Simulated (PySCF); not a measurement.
# C2H6Mn: EPR calculation

The run: EPR calculation of C2H6Mn, multiplicity 2, SMILES [CH3][Mn][CH3]. Method and program: UKS PBE, IGLO-III on C, def2-TZVP-core on Mn, pcH-1 on H, non-relativistic, mean-field spin-orbit, GIAO (PySCF 2.14.0).

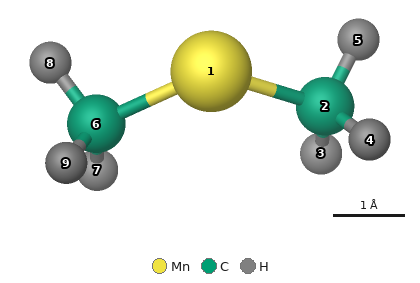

**Figure 1.** The input geometry (ball-and-stick view, seen at a tilt; atoms are numbered from 1 in the order of the input). Sticks mark near contacts. Bond lengths as drawn: C–H 1.10 to 1.11 Å and C–Mn 1.92 Å.

## Input file
```
{"job": {"kind": "epr", "xc": "PBE"}, "charge": 0, "multiplicity": 2}
Mn     0.857350    -0.500991    -0.014066
C      0.019075    -0.005849     1.640374
H     -0.941602     0.528051     1.609345
H      0.760250     0.629161     2.170963
H     -0.114517    -0.949799     2.208691
C     -0.020325     0.002707    -1.643115
H     -0.986472     0.525945    -1.603406
H     -0.150145    -0.942180    -2.212888
H      0.709127     0.643504    -2.181557
```

The first line tells a small driver script what to run in PySCF; the rest is the geometry in Å.

Run on 1 CPU thread, shared host.

Command:
```bash
OMP_NUM_THREADS=1 python <driver script> task.json out
```

## Log
```
starts in def2-SVP, energy above the lowest (Eh): 0.00000
UKS, coarse grid
  cycle   1  E = -1228.93234675  |g| = 4.31e+00
  cycle   2  E = -1217.62298599  |g| = 5.11e+00
  cycle   3  E = -1212.11725909  |g| = 7.58e+00
  cycle   4  E = -1217.81934914  |g| = 6.09e+00
  cycle   5  E = -1216.19605464  |g| = 5.90e+00
  cycle   6  E = -1222.25129636  |g| = 5.13e+00
  cycle   7  E = -1222.78459838  |g| = 5.00e+00
  cycle   8  E = -1222.74724127  |g| = 4.99e+00
  cycle   9  E = -1223.02922310  |g| = 4.92e+00
  cycle  10  E = -1226.19639252  |g| = 4.01e+00
[... 40 cycles left out ...]
  cycle  28  E = -1230.42330031  |g| = 9.34e-05
  cycle  29  E = -1230.42330054  |g| = 1.38e-04
  cycle  30  E = -1230.42330109  |g| = 7.89e-05
  cycle  31  E = -1230.42330112  |g| = 5.44e-05
  cycle  32  E = -1230.42330120  |g| = 4.74e-05
  cycle  33  E = -1230.42330128  |g| = 2.61e-05
  cycle  34  E = -1230.42330130  |g| = 2.88e-05
  cycle  35  E = -1230.42330131  |g| = 1.81e-05
  cycle  36  E = -1230.42330133  |g| = 1.37e-05
  cycle  37  E = -1230.42330134  |g| = 1.13e-05
E = -1230.42330134 Eh   <S^2> = 1.7446 (exact 0.7500)
g shifts (ppm)      1          2          3
  rmc          -716       -716       -716
  gc             22         -4        144
  oz_so      -17000     -15600      53347
  total      -17694     -16319      52776
hyperfine (MHz)  atom isotope    a_iso     a_fc   dipolar eigenvalues
    0  55Mn     -74.66     -71.49   -294.51     13.06    281.46
    1   13C     -22.77     -22.98     -1.93      0.88      1.05
    2    1H      17.70      17.69     -5.26     -2.96      8.22
    3    1H      40.57      40.61     -5.77     -4.60     10.36
    4    1H      39.67      39.70     -5.82     -4.33     10.16
    5   13C     -32.89     -33.01     -2.76      1.10      1.67
    6    1H       9.86       9.78     -4.00     -2.57      6.56
    7    1H     -13.30     -13.34     -5.76     -4.25     10.01
    8    1H     -18.83     -18.89     -5.78     -4.14      9.92
```

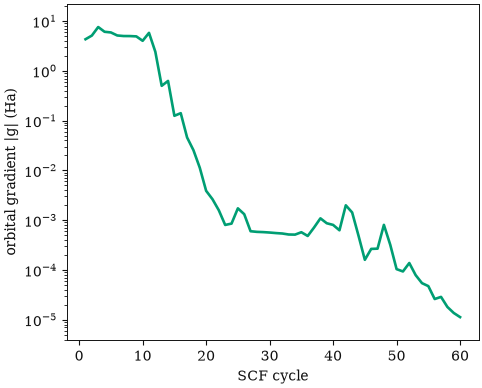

**Figure 2.** Convergence of the self-consistent field: orbital gradient |g| against the SCF cycle. All cycles printed in the log are drawn one after another.

## Key numbers

| quantity | value |
| --- | --- |
| outcome | converged |
| total energy | −1230.423301 hartree |
| ⟨S²⟩ | 1.745 |
| isotropic g | 2.0086 |
| wall time | 87 s |
| peak memory | 0.82 GiB |

## Remarks

DFT tends to underestimate g shifts of metal centres. Checks after the run noted: <S^2> over 10 % above the exact value. ⟨S²⟩ is 1.74 against 0.75 for a pure state: the solution is spin-contaminated.

Hardware: one thread of AMD EPYC 9R45. The machine was shared with other jobs.
